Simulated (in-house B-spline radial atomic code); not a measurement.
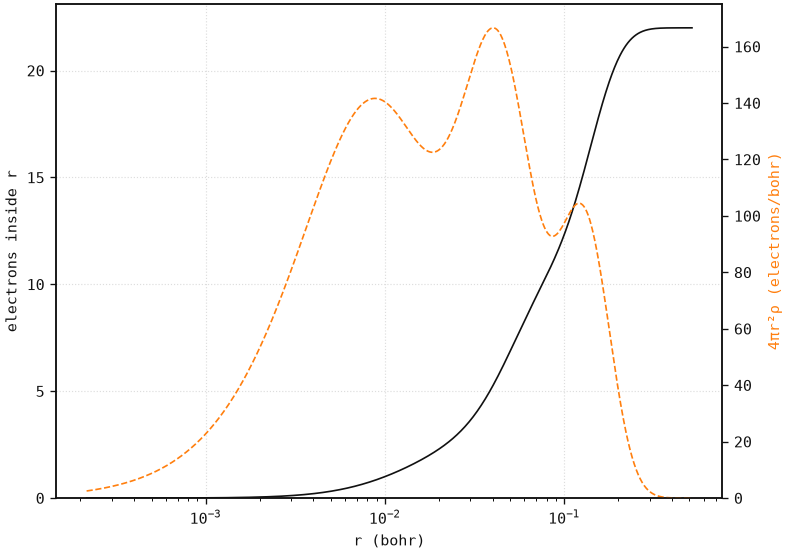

System: the uranium ion U⁷⁰⁺, configuration [Ar] 3d4 (open shells shared over both j by 2j + 1). The calculation used an in-house B-spline radial code at this level: Dirac-Hartree-Fock, average of configuration, Fermi nucleus, basis-set limit.

The plot shows the number of electrons inside radius r (solid) and the radial density 4πr²ρ (dashed).

**What does the plot show?**

The count levels off at 22 electrons. Half of them lie within 0.0862 bohr, 90 % within 0.184 bohr and 99 % within 0.265 bohr. The radial density has minima at 0.018 and 0.086 bohr, where the count stands at 2.1 and 11.0; these part the shells that the density resolves.

Run time: a run of the calculation behind this needed 0.52 s of wall time on one thread (processor not recorded).
